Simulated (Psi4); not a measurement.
**doublet BClH2S: an attempt with Psi4**

Wanted: the energy of BClH2S.

Program for the calculation: Psi4 1.11.

### 1 The structure to begin with

BClH2S has 5 atoms, charge 0, and is taken as a doublet. As SMILES of the parent species, `SBCl`. Geometry: relaxed at PBE0-D4/def2-TZVP. That shape belongs to the parent species and isn't relaxed for this state.

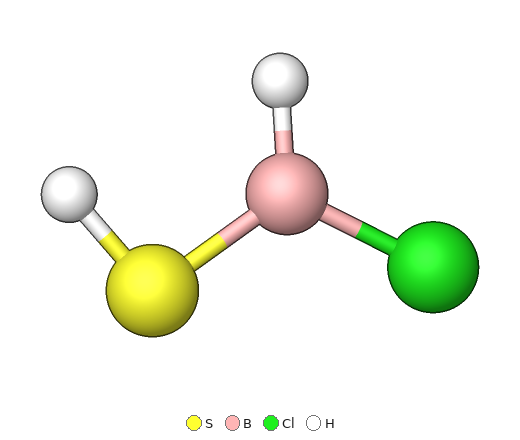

The structure, seen from a chosen angle (sulfur yellow, boron pink, chlorine green, hydrogen white).

### 2 The job

Contents of bclh2s.in:

```
memory 1600 mb

molecule m {
  0 2
  S     -2.44625047    -0.01662959    -0.61132640
  B      0.76137066    -0.41158235     0.31123789
  Cl     1.67939961    -3.28604476     1.64198303
  H     -2.18754696     2.35875615    -1.46850617
  H      2.28732450     1.21584979     0.04856596
  units au
}

set globals {
  basis 6-311+G*
  reference rhf
  mp2_type conv
}

E, wfn = energy('scs-omp2', return_wfn=True)
print_variables()
```

Command:

```
$ psi4 -n 1 bclh2s.in bclh2s.out
```

bclh2s.out:

```text
Psi4 1.11 release

qcelemental.exceptions.ValidationError: Inconsistent or unspecified chg/mult: sys chg: None, frag chg: [0.0], sys mult: None, frag mult: [2]

Printing out the relevant lines from the Psithon --> Python processed input file:
    from psi4.driver.wrapper_database import database, db, DB_RGT, DB_RXN
    from psi4.driver.wrapper_autofrag import auto_fragments
    psi4_io = core.IOManager.shared_object()
    core.set_memory_bytes(1600000000)

--> m = geometry("""
      0 2
      S     -2.44625047    -0.01662959    -0.61132640
      B      0.76137066    -0.41158235     0.31123789
      Cl     1.67939961    -3.28604476     1.64198303
      H     -2.18754696     2.35875615    -1.46850617

!----------------------------------------------------------------------------------!
!                                                                                  !
!  Inconsistent or unspecified chg/mult: sys chg: None, frag chg: [0.0], sys mult: !
!     None, frag mult: [2]                                                         !
!                                                                                  !
!----------------------------------------------------------------------------------!

    Psi4 run time: 0:00:00.00
```

Run time: 0.72 s. Hardware: 1 thread of Intel Xeon 6975P-C (Granite Rapids), shared host; peak memory 0.13 GiB.

### 3 Diagnosis

The program refused the input.

The log says `qcelemental.exceptions.ValidationError: Inconsistent or unspecified chg/mult: sys chg: None, frag chg: [0.0], sys mult: None, frag mult: [2]`. Cause: the spin state typed doesn't suit the molecule. To mend it: multiplicity 1 in place of 2.
